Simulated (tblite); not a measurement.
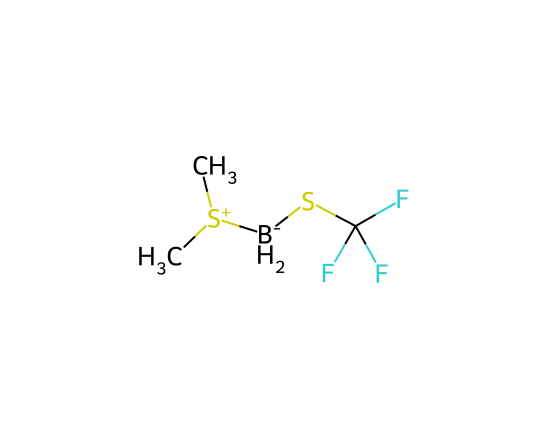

Source: calculation with tblite.

A structural formula.

**Transcribe the drawing into SMILES.**

C[S+](C)[BH2-]SC(F)(F)F

**What is the molecular formula?**

C3H8BF3S2.

**An optimisation with GFN2-xTB gave a structure of which point group?**

C1. Other conformers may differ.

Cost: the GFN2-xTB harmonic vibrations run behind this (17 atoms in its input) took 1.2 s of wall time on one thread of Intel Xeon Platinum 8259CL, with a peak memory of 0.18 GiB. The host was shared with other jobs, which can slow a run.
